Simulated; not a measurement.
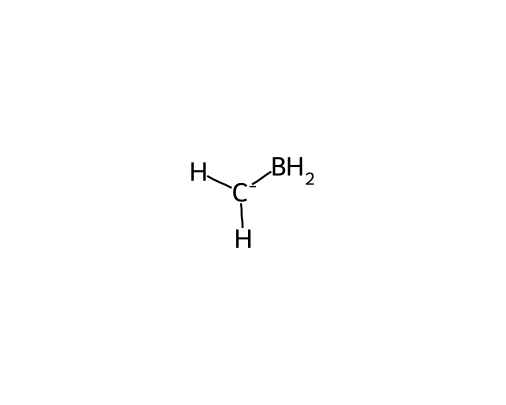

Structural formula above. State: charge −1, singlet. The geometry was computed by an optimisation with PBE0-D4/def2-TZVPD. No frequency run is at hand to confirm it as a minimum.

Describe the 3D structure.

The species is CH₄B⁻. SMILES: `B[CH2-]`. It has no ring. Among its groups: B–H bond. This geometry has C2v symmetry. All atoms lie on one plane. Coordination: 1 B trigonal planar; 1 C trigonal planar.

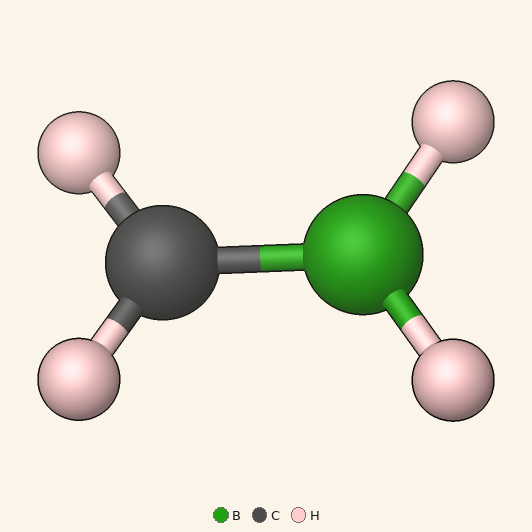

Time and hardware: the PBE0-D4/def2-TZVPD relaxation behind this (6 atoms in its input) needed 4.9 s (wall time) on 2 threads of Arm Neoverse V2. The host was shared with other jobs. The program was a development build.
